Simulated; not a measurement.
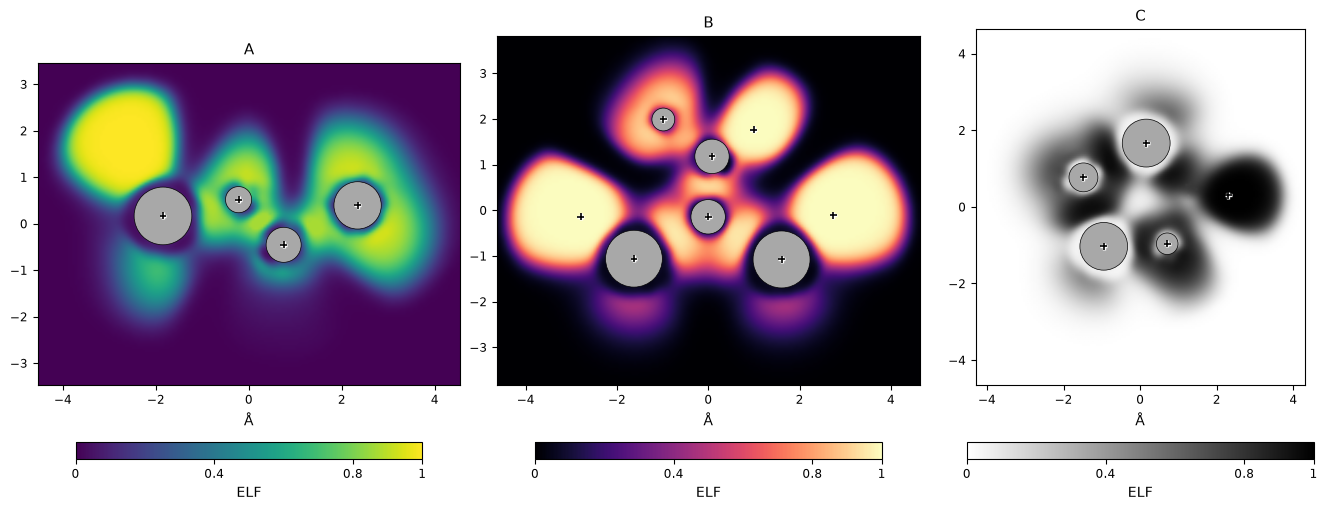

The electron localisation function of 3 systems, each on a plane through atoms (crosses mark nuclei in the plane; grey discs cover the cores).

Theory: RKS PBE0-D4/def2-TZVPP.

System 1: C$_{2}$H$_{7}$FSi$_{2}$ (SMILES FC=C([SiH3])[SiH3]), the plane of atoms F1, C2 and C3. Geometry: PBE0-D4/def2-TZVP.

```yaml
atoms:
  - { symbol: F, position_ang: [2.0057, 0.7444, 1.5351] }
  - { symbol: C, position_ang: [0.6875, 0.6691, 1.3199] }
  - { symbol: C, position_ang: [0.1526, 0.1169, 0.2400] }
  - { symbol: Si, position_ang: [-1.7046, 0.1169, 0.1412] }
  - { symbol: Si, position_ang: [1.1711, -0.6340, -1.1317] }
  - { symbol: H, position_ang: [0.1454, 1.1198, 2.1481] }
  - { symbol: H, position_ang: [-2.2168, -1.2749, 0.0384] }
  - { symbol: H, position_ang: [-2.1596, 0.8622, -1.0618] }
  - { symbol: H, position_ang: [-2.2610, 0.7600, 1.3619] }
  - { symbol: H, position_ang: [0.8233, -2.0747, -1.2515] }
  - { symbol: H, position_ang: [0.8065, 0.0309, -2.4107] }
  - { symbol: H, position_ang: [2.6269, -0.4920, -0.8949] }
```

System 2: C$_{2}$H$_{8}$OSi$_{2}$, the plane of atoms O2, Si3 and C4. Geometry: PBE0-D4/def2-TZVP.

```xyz
13

C    -0.6359    1.3975    0.3160
O    -1.5702    0.3274    0.1692
Si   -0.9663   -1.2106    0.3004
C     0.8126   -1.0549   -0.2761
Si    1.0067    0.8090   -0.4584
H    -0.5137    1.6549    1.3761
H    -1.0480    2.2784   -0.1825
H    -1.8192   -2.0926   -0.5330
H    -1.0121   -1.6775    1.7146
H     1.5107   -1.4621    0.4580
H     0.9821   -1.5640   -1.2267
H     2.1957    1.3584    0.2485
H     1.0782    1.2013   -1.8914
```

System 3: CH$_{5}$ClO$_{2}$Si (SMILES OC(Cl)O[SiH3]), the plane of atoms Cl3, C2 and O4. Geometry: PBE0-D4/def2-TZVP.

```xyz
10

O    -1.1957    1.2323    0.1244
C    -0.0576    0.8532    0.7833
Cl   -0.2284    1.0849    2.5632
O     0.2746   -0.4634    0.5833
Si    0.5528   -1.1025   -0.9277
H    -1.9318    0.7017    0.4535
H     0.7350    1.5345    0.4681
H    -0.7198   -1.3532   -1.6474
H     1.2622   -2.3765   -0.6826
H     1.3918   -0.1621   -1.7152
```

**Which map belongs to which system?**

Panel A is system 3, CH$_{5}$ClO$_{2}$Si: the plane holds C, Cl, O and Si. C–O (1.37 Å): the ELF peaks at about 0.85 between the atoms; a shared but strongly polarised pair. Panel B is system 1, C$_{2}$H$_{7}$FSi$_{2}$: the plane holds F, C, Si and H. C–C (1.33 Å): the ELF peaks at about 0.90 between the atoms (a multiple bond). Panel C is system 2, C$_{2}$H$_{8}$OSi$_{2}$: the plane holds O, Si, C and H. Si–O (1.66 Å): the ELF peaks at about 0.90 between the atoms: a shared but strongly polarised pair.

Time and hardware: 3 timed runs behind this (PBE0-D4/def2-TZVPP single point; inputs of 10 to 13 atoms) needed 3 to 4.4 s of wall time each, on 4 threads of Arm Neoverse V1. Launch command: `dft run in.yaml --threads 4 --pin off --events-out ev --progress --plain --max-ram 10444MiB`. The hosts were shared, so the times are rough. The program was a development build.
